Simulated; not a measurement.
# GaP (zincblende (110) film, 3 layers): the gap up the ladder of methods

Which level of theory is worth its cost for the gap of GaP (zincblende (110) film, 3 layers)?

Main program and level: unnamed code; density functionals, hybrids and G0W0, plane waves, PAW.

### 1. The structure

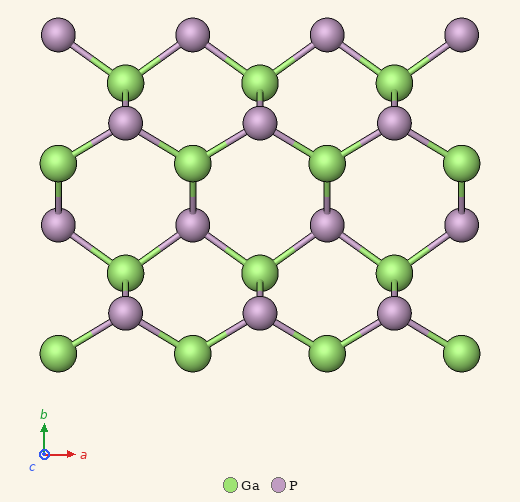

The starting structure, seen from above (gallium green, phosphorus pink). 3×2×1 cells are drawn. Some periodic images of atoms are drawn too.

The cell holds 6 atoms: 3 Ga and 3 P. Cell: a = 3.854 Å, b = 5.450 Å, c = 31.600 Å, α = 90.0°, β = 90.0°, γ = 90.0°. It derives from GaP. Vacuum lies along c.

Coordinates:

```cif
data_structure
_symmetry_space_group_name_H-M 'P 1'
_symmetry_Int_Tables_number 1
_cell_length_a 3.8541
_cell_length_b 5.4505
_cell_length_c 31.6000
_cell_angle_alpha 90.000
_cell_angle_beta 90.000
_cell_angle_gamma 90.000
_cell_volume 663.81
loop_
_atom_site_label
_atom_site_type_symbol
_atom_site_fract_x
_atom_site_fract_y
_atom_site_fract_z
_atom_site_occupancy
Ga1 Ga 0.00000 0.03770 0.45101 1
P2 P 0.50000 0.25018 0.43371 1
Ga3 Ga 0.50000 0.46020 0.50000 1
P4 P 0.00000 0.71406 0.50000 1
Ga5 Ga 0.00000 0.03770 0.54899 1
P6 P 0.50000 0.25018 0.56629 1
```

The structure was relaxed with LDA (ions only). The runs that relaxed it are not among those shown. The default PAW set here is soft_2. Its files were made with PBE. The Coulomb interaction is cut off across the vacuum.

### 2. LDA on the 6×4×1 mesh

The cheap functional maps the bands first; the places of the edges decide which points the dearer methods must see.

This step: DFT, LDA, plane waves, PAW.

Contents of input.yaml:

```yaml
crystal:
  lattice:
    - [3.8540855109, 0.0, 0.0]
    - [0.0, 5.4505, 0.0]
    - [0.0, 0.0, 31.6]
  atoms:
    - { symbol: Ga, position: [0.0, 0.0376950748, 0.4510098201] }
    - { symbol: P, position: [0.5, 0.2501788372, 0.433708697] }
    - { symbol: Ga, position: [0.5, 0.4601960473, 0.5] }
    - { symbol: P, position: [0.0, 0.7140561288, 0.5] }
    - { symbol: Ga, position: [0.0, 0.0376950748, 0.5489901799] }
    - { symbol: P, position: [0.5, 0.2501788372, 0.566291303] }
  periodic: [true, true, false]
kpoints:
  mp_grid: { grid: [6, 4, 1] }
  band_path:
    path: [[0, 0, 0], [0.5, 0, 0], [0.5, 0.5, 0], [0, 0.5, 0], [0, 0, 0]]
    npoints: 6
hamiltonian:
  xc: lda
scf:
  occupations: { method: fermi_dirac, width: 0.02 }
  n_extra_bands: 6
output:
  eigenvalues: true
  write_density: true
  write_potential: true
  elf: true
  volumetric_format: npy
```

Command:

```
dft run input.yaml --threads 3 --pin off --max-ram 64512MiB --backend cuda --events-out ev --progress --plain --runs-dir out --devices 1 --max-vram 24GiB  # rebuilt from the run's record
```

Numbers of over 12 decimals in the logs are rounded to 6 here.

Log:

```text
scf.n_extra_bands = 6 over 27 filled bands (N_el = 54.0): the run solves 33 bands
GPUs: using 1 of 1 available (devices: 1).
Engine: dft, x86_64-unknown-linux-gnu
Pseudopotentials: kind: paw
Pseudopotential: Ga, paw, valence charge 13, recommended cutoff 420 eV (normal), Ga.paw
Pseudopotential: P, paw, valence charge 5, recommended cutoff 420 eV (normal), P.paw
Functional definition: SPW92
  exchange = slater_x
  correlation = pw_c
device memory: the entry about to start is reckoned to put 6.5 GiB on a device that reports 52.5 GiB free (of which the cap on the GPU budget leaves the run 24.0 GiB)
GPU FFT provider: cuFFT
GPU libraries: cuBLAS 13.8.2, cuFFT 12.4.0, cuSOLVER 12.3.4
Crystal: 6 atoms, lattice volume = 663.812 Å³
Basis set: ecut = 420 eV, 12991 PW (Γ)
Bands: 33, of which v1, the nominal top of the filled ones, is band 27 counted from 1 (26 counted from 0)
Symmetry: 4 space group operations
Space group: Pmm2 (ITA 25), of the structure as read, at distance tolerance 8.7e-5 Å
k-points: 12 of 24 (time reversal used)
Non-local potential: Ga, projectors of the file, l = 0: 2, l = 1: 2, l = 2: 3, l = 3: 1
Non-local potential: P, projectors of the file, l = 0: 2, l = 1: 2, l = 2: 2
PAW form: soft (Blöchl's): semilocal exchange-correlation on the pseudo side does not see the compensation charge
PAW frozen core: Ga, regenerated for the run's functional, and the local potential with it (the file was generated under x = pbe(κ = 0.804, μ = 0.219515), c = pbe(β = 0.066725))
PAW frozen core: P, regenerated for the run's functional, and the local potential with it (the file was generated under x = pbe(κ = 0.804, μ = 0.219515), c = pbe(β = 0.066725))
PAW one-centre angular grid: Ga, 590 points (default); XC on 64 Gauss nodes
PAW one-centre angular grid: P, 110 points (default); XC on 64 Gauss nodes
Initial density: superposition of atomic densities (neutral atoms: chi_scale 0, normalization atom), corrected by the library's trained network
Initial wavefunctions: pseudopotential atomic-orbital guess
GPU buffer pool allocated for 233280 grid points (all kernels)
GPU transforms: local potential and band sums: pruned to the plane-wave sphere, on 25×40×216
Functional: x = slater, c = lda
SCF iter   1: F=—  HF=-13298.524043 eV  |F-HF|=—  |Δ(HF+E_count)|=         —  Δρ=2.43e-3  dr2=3.35e-2  ethr=1.77e-3  ⟨swp⟩=12.5  Hψ=2677  notcnv=0
preconditioner: auto → Resta (q_TF=auto, 1.796 Å⁻¹)  ε∞=1.6  [insulator: Δε(μ)=0.260 eV  Ē_g=13.354 eV  σ=0.020 eV  W_gap=1.00  n_scr=58 (ndim 8)  ℏωp=10.6 eV  f_vac=0.760  D(μ)=0.01/eV (n_scr^D=0)  ε∞_Penn≈1.6  vacuum switching on, ρ_ref=1.3e-2 e/Å³]
SCF iter   2: F=—  HF=-13298.514506 eV  |F-HF|=—  |Δ(HF+E_count)|=   9.54e-3  Δρ=1.35e-3  dr2=7.50e-3  ethr=6.21e-5  ⟨swp⟩=4.2  Hψ=937  notcnv=0  defer=17
SCF iter   3: F=—  HF=-13298.513894 eV  |F-HF|=—  |Δ(HF+E_count)|=   6.12e-4  Δρ=4.62e-4  dr2=2.29e-3  ethr=1.39e-5  ⟨swp⟩=3.2  Hψ=901  notcnv=0  defer=17
SCF iter   4: F=—  HF=-13298.513613 eV  |F-HF|=—  |Δ(HF+E_count)|=   2.81e-4  Δρ=1.09e-4  dr2=1.19e-4  ethr=4.24e-6  ⟨swp⟩=2.9  Hψ=761  notcnv=0  defer=17
SCF iter   5: F=—  HF=-13298.513549 eV  |F-HF|=—  |Δ(HF+E_count)|=   6.32e-5  Δρ=3.61e-5  dr2=2.68e-5  ethr=2.21e-7  ⟨swp⟩=2.7  Hψ=648  notcnv=0  defer=17
SCF iter   6: F=—  HF=-13298.513714 eV  |F-HF|=—  |Δ(HF+E_count)|=   1.65e-4  Δρ=1.32e-5  dr2=1.16e-6  ethr=4.96e-8  ⟨swp⟩=3.0  Hψ=766  notcnv=0  defer=17
SCF iter   7: F=—  HF=-13298.513715 eV  |F-HF|=—  |Δ(HF+E_count)|=   4.05e-7  Δρ=3.83e-6  dr2=1.05e-7  ethr=2.14e-9  ⟨swp⟩=2.6  Hψ=715  notcnv=0  defer=17
SCF iter   8: F=-13298.513715 eV  HF=-13298.513715 eV  |F-HF|=4.98e-10  |Δ(HF+E_count)|=   4.11e-8  Δρ=1.20e-6  dr2=7.32e-9  ethr=1.85e-10  ⟨swp⟩=11.8  Hψ=1437  notcnv=0
SCF 1 converged in 8 iterations: F = -13298.513715 eV  dr2 = 7.32e-9
[...]
device memory: the entry about to start is reckoned to put 4.8 GiB on a device that reports 57.9 GiB free (of which the cap on the GPU budget leaves the run 24.0 GiB)
NSCF: frozen V_eff on 25 k-points, pencils in batches of 32, up to order 148
WARN: The output density's exchange-correlation potential varies sharply where the density is thin. Do not read a vacuum level from v_tot or v_xc, or from such a field of the output density. On a cell that repeats whose density bears no net charge and no dipole along the vacuum's axis use v_es (v_loc + v_h of the components); under efield.dipole_correction with no amplitude use v_es + v_field, which holds any externa [...]
SCF converged after 8 iterations
Free energy (F): -13298.513715 eV
Harris-Foulkes:  -13298.513715 eV  (|F-HF|=4.98e-10)
Internal energy: -13298.513695 eV  (E = F + TS)
E sigma→0 (E₀):  -13298.513705 eV
Entropy (-TS):   -0.000020 eV (-0.003 meV/atom)
Fermi energy:    -5.491977 eV
--- Per-component energies (eV) ---
  E_band       = -850.677012
  E_kinetic    = 554.531298
  E_local      = -84786.581554  (includes V_loc(G=0)·N_el)
  E_nonlocal   = 1384.310775
  E_hartree    = 41806.681098
  E_xc         = -386.878665
  E_vxc        = -354.261604  (∫ρ·V_xc dr)
  E_paw        = -7356.004279  (= ΣΔE_a)
  E_vpaw       = -1262.044775  (= ΣTr[D̂ρ^β])
  E_aug_tail   = -0.000356  (compensation charges beyond the density's cutoff)
  E_ewald      = 35479.890495
  E_core_change = 5.537494  (= ΣΔE_core)
  E_smearing   = -0.000020  (= −TS)
  E_closure    = 0.000000  (closes the sum)
  Σ components = -13298.513715   (vs F -13298.513715, Δ=0.00e0)
--- Band table (eV; the first three rows and the last of 12) ---
[... rows of the band table ...]
```

Wall time 4.7 s (1 × NVIDIA H100 80GB HBM3 (shared by 3 runs) with 3 threads of AMD EPYC 7R13 (Zen 3), shared host); peak memory 1.2 GiB.

This step gave:

```
filled bands                    : 27
gap                             : 0.2889 eV
valence top at                  : Γ
conduction bottom at            : X
least direct gap                : 0.6325 eV
cell height                     : 31.60 Å
thickness between outer atoms   : 4.190 Å
ionisation potential (top face) : 5.636 eV
electron affinity (top face)    : 5.348 eV
```

The gap is indirect, with the least direct gap 0.34 eV higher.

### 3. LDA+SOC on the 6×4×1 mesh

The many-body steps leave out spin-orbit coupling, so its effect is taken from a two-component run, with twice the bands.

This step: DFT, LDA with spin-orbit coupling, plane waves, PAW.

input.yaml, the sections that differ from step 2:

```yaml
kpoints:
  mp_grid: { grid: [6, 4, 1] }
  band_path:
    path: [[0.0, 0.0, 0.0], [0.5, 0.0, 0.0], [0.5, 0.5, 0.0], [0.0, 0.5, 0.0]]
    npoints: 1
scf:
  occupations: { method: fermi_dirac, width: 0.02 }
  n_extra_bands: 12
magnetization:
  noncollinear: true
  spin_orbit: true
output:
  eigenvalues: true
# crystal, hamiltonian: as in step 2
```

Log:

```text
[...]
GPUs: using 1 of 1 available (devices: 1).
[...]
non-collinear run that drives no moment, with spin-orbit: no starting moment large enough to seed its density (crystal.atoms[].spin), no starting occupations that ask for one, no magnetisation constraint and no magnetic field, so the semilocal B_xc is pinned to zero
[...]
GPU FFT provider: cuFFT
GPU libraries: cuBLAS 13.8.2, cuFFT 12.4.0, cuSOLVER 12.3.4
Crystal: 6 atoms, lattice volume = 663.812 Å³
Basis set: ecut = 420 eV, 12991 PW (Γ)
Bands: 66, of which v1, the nominal top of the filled ones, is band 54 counted from 1 (53 counted from 0)
Symmetry: 4 space group operations + 4 with time reversal
[...]
k-points: 12 of 24 (time reversal used)
Projection manifold: j_resolved (fully-relativistic pseudo-atomic orbitals)
[...]
GPU buffer pool allocated for 233280 grid points (all kernels)
[...]
concurrent solve slots: 2 of 3 are kept, ahead of what memory takes: no pass of the eigensolver takes more rounds on 2
[...]
NSCF: frozen V_eff on 4 k-points
SCF converged after 9 iterations
Magnetization: |M| = 0.0000 μB,  M = (+0.0000, +0.0000, +0.0000) μB
Absolute magnetization: 0.0000 μB (∫|m|)
  site 0: m = (+0.0000, +0.0000, +0.0000) μB, |m| = 0.0000 μB  (R = 0.95 Å)
  site 1: m = (+0.0000, +0.0000, +0.0000) μB, |m| = 0.0000 μB  (R = 0.95 Å)
  site 2: m = (+0.0000, +0.0000, +0.0000) μB, |m| = 0.0000 μB  (R = 0.98 Å)
  site 3: m = (+0.0000, +0.0000, +0.0000) μB, |m| = 0.0000 μB  (R = 0.97 Å)
  site 4: m = (+0.0000, +0.0000, +0.0000) μB, |m| = 0.0000 μB  (R = 0.95 Å)
  site 5: m = (+0.0000, +0.0000, +0.0000) μB, |m| = 0.0000 μB  (R = 0.95 Å)
Free energy (F): -13298.743868 eV
[...]
Internal energy: -13298.743849 eV  (E = F + TS)
E sigma→0 (E₀):  -13298.743858 eV
Entropy (-TS):   -0.000020 eV (-0.003 meV/atom)
Fermi energy:    -5.492109 eV
[...]
--- Band table (eV; the first three rows and the last of 12) ---
[... rows of the band table ...]
```

Wall time 4.4 s (1 × NVIDIA H100 80GB HBM3 (shared by 3 runs) with 3 threads); peak memory 1.2 GiB.

This step gave:

```yaml
gap: 0.2895 eV
valence_top_at: Γ
conduction_bottom_at: X
least_direct_gap: 0.6333 eV
cell_height: 31.60 Å
thickness_between_outer_atoms: 4.190 Å
ionisation_potential_top_face: 5.637 eV
electron_affinity_top_face: 5.347 eV
```

The gap is that of LDA.

### 4. HSE06 on the 6×4×1 mesh

The screened hybrid is the usual rung above semilocal functionals: a quarter of exact exchange, cut off beyond a few ångström.

This step: DFT, HSE06, plane waves, PAW.

input.yaml: that of step 3 with these lines changed.

```diff
@@ -19,9 +19,6 @@
 hamiltonian:
-  xc: lda
+  xc: hse06
 scf:
-  occupations: { method: fermi_dirac, width: 0.02 }
-  n_extra_bands: 12
-magnetization:
-  noncollinear: true
-  spin_orbit: true
+  occupations: { method: fixed }
+  n_extra_bands: 6
 output:
```

Log:

```text
[...]
GPUs: using 1 of 1 available (devices: 1).
[...]
davidson cushion auto → on  (no smearing: the cushion is to keep the highest requested band from converging to the state above it; pin scf.eigensolver.cushion to override)
[...]
GPU FFT provider: cuFFT
GPU libraries: cuBLAS 13.8.2, cuFFT 12.4.0, cuSOLVER 12.3.4
Crystal: 6 atoms, lattice volume = 663.812 Å³
Basis set: ecut = 420 eV, 12991 PW (Γ)
[...]
Free energy (F): -13619.412648 eV
Frozen-core exchange: fock
[...]
Internal energy: -13619.412648 eV  (E = F + TS)
E sigma→0 (E₀):  -13619.412648 eV
Fermi energy:    -5.896262 eV
[...]
--- Band table (eV; the first three rows and the last of 12) ---
[... rows of the band table ...]
  the weakly bound empty levels are not read free of the cell's end (exact_exchange)
```

Elapsed: 28 s, on 1 × NVIDIA H100 80GB HBM3 (shared by 3 runs) with 3 threads; peak memory 1.9 GiB.

Numbers from this step:

| Item | Value |
| --- | --- |
| gap | 0.9747 eV |
| valence top at | Γ |
| conduction bottom at | X |
| least direct gap | 1.387 eV |
| ionisation potential (top face) | 5.896 eV |
| electron affinity (top face) | 4.921 eV |

The gap stands +0.69 eV against LDA.

### 5. G0W0@LDA, 6×4×1 mesh, 700 empty bands, screening to 60 eV

G0W0 replaces the xc potential by the self-energy, built once from these orbitals. Only a window of levels is corrected, while the sums run over the empty bands that the input names.

This step: G0W0 on LDA, plane waves, PAW.

input.yaml: that of step 4 with these lines changed.

```diff
@@ -15,11 +15,12 @@
   mp_grid: { grid: [6, 4, 1] }
-  band_path:
-    path: [[0.0, 0.0, 0.0], [0.5, 0.0, 0.0], [0.5, 0.5, 0.0], [0.0, 0.5, 0.0]]
-    npoints: 1
 hamiltonian:
-  xc: hse06
+  xc: lda
 scf:
   occupations: { method: fixed }
-  n_extra_bands: 6
-output:
-  eigenvalues: true
+  convergence: { dr2_threshold: 1.0e-10 }
+gw:
+  n_empty_bands: 700
+  ecut_chi: 60.0
+  qp_bands: [v2, c2]
+  qp_kpoints: band_edges
+  screening: { model: contour_deformation }
```

Log:

```text
GPUs: using 1 of 1 available (devices: 1).
[...]
GPU FFT provider: cuFFT
GPU libraries: cuBLAS 13.8.2, cuFFT 12.4.0, cuSOLVER 12.3.4
Crystal: 6 atoms, lattice volume = 663.812 Å³
Basis set: ecut = 420 eV, 12991 PW (Γ)
Bands: 33, of which v1, the nominal top of the filled ones, is band 27 counted from 1 (26 counted from 0)
[... 1 set-up line as in the run before ...]
[...]
k-points: 12 of 24 (time reversal used)
[...]
1    29     -3.3472    -9.0550    -3.5483   -13.3967  0.7262    -2.5289    -2.5539  root
[...]
11    26     -6.1687   -15.3573     1.4509   -13.5554  0.7077    -6.5247    -6.5196  root
    11    27     -5.9271   -15.2425     1.6722   -13.1657  0.6979    -6.3377    -6.3317  root
    11    28     -4.5662    -7.5205    -3.3419   -11.5370  0.7327    -3.8718    -3.8915  root
    11    29     -2.6776    -8.1146    -3.9496   -12.8172  0.7233    -1.9061    -1.9247  root
[key lines of the parts left out:]
SCF converged after 10 iterations
Free energy (F): -13298.513712 eV
Fermi energy:    -5.636430 eV
```

The job ended after 59 s (1 × NVIDIA H100 80GB HBM3 (shared by 3 runs) with 3 threads; peak memory 4.4 GiB; 1.7 min of CPU time).

Numbers from this step:

```yaml
bands_summed: 727
plane_waves_in_the_screening_matrix: 717
g0w0_gap_on_the_mesh: 1.138 eV
k_of_the_valence_top: 0, 0, 0
k_of_the_conduction_bottom: -0.5, 0, 0
starting_gap_on_the_mesh: 0.2888 eV
least_direct_g0w0_gap_on_the_computed_points: 1.614 eV
```

The gap on the mesh goes from 0.29 eV to 1.14 eV, a correction of +0.85 eV. Between the two edge states, bare exchange in place of the xc potential would open the gap by 5.22 eV, and correlation takes back 4.37 eV.

### 6. The ladder

Times are wall times on 1 × NVIDIA H100 80GB HBM3 (shared by 3 runs) with 3 threads of AMD EPYC 7R13 (Zen 3), shared host, good to a factor of about two. G0W0 rows are gaps on the mesh, lowered by the amount that the mesh misses the start's edges, a rough step that assumes the same correction there, and left as they are where G0W0 moved an edge. Each GW time includes its own self-consistent start, and the row with a band path holds that path's cost.

```tsv
level	mesh	empty bands, cutoff	gap (eV)	least direct gap (eV)	time
LDA	6×4×1	-	0.29	0.63	4.7 s
LDA+SOC	6×4×1	-	0.29	0.63	4.4 s
HSE06	6×4×1	-	0.97	1.39	28 s
G0W0@LDA	6×4×1	700, 60 eV	1.14	-	59 s
```

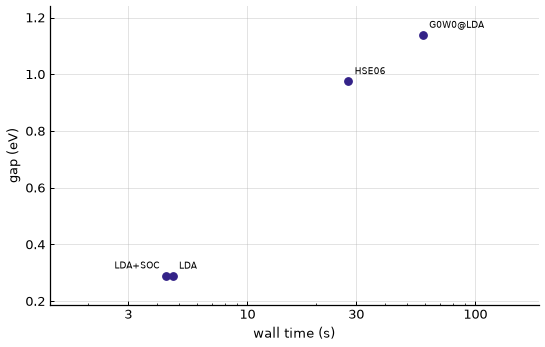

Gap against wall time for each level.

### 7. Outcome

* LDA: 0.29 eV
* LDA+SOC: 0.29 eV
* HSE06: 0.97 eV
* G0W0@LDA: 1.14 eV (727 bands)
* how G0W0 is read: gap on the mesh, lowered by the amount that the mesh misses the start's edges, a rough step that assumes the same correction there
* known limits: not at the basis limit; coarse mesh for a sheet; no spin-orbit coupling

What this shows: The lowest rung within 0.25 eV of G0W0@LDA is HSE06 (0.97 eV). Of the functionals, HSE06 lies nearest G0W0@LDA (−0.16 eV), at 0.47 times its time. Spin-orbit coupling changes the LDA gap by +0.001 eV; only rows marked SOC hold it. Bands and cutoff are finite, so the gap is not at the basis limit. The miss can reach some tenths of an eV and take either sign; the mesh is an error of its own. In a film the band edges may be surface states, so its gap need not approach the bulk's. At these cutoffs the gaps of films stand short of the band limit, often by tenths of an eV, while the trend with thickness is less touched. The mesh in the plane is coarse for a sheet; gap and any exciton binding can still move on denser ones.

[Paths, hosts, dates, memory and timing lines, banners, echoed tables and standing remarks are left out of the program output.]

[Logs are printed without paths, hosts, clocks, repeated set-up lines and the standing remarks that a program may print on its own settings, such as how far it seeks lower states.]

[Runs of the session that timed out or met a known fault of the program may be left out.]

[Cells called generated may have been cut or substituted from an entry of the Crystallography Open Database or the Materials Project.]

[Hosts, paths, dates, database ids (printed as entryN), source tags and the programs' standing remarks are cut or masked in the printed files.]
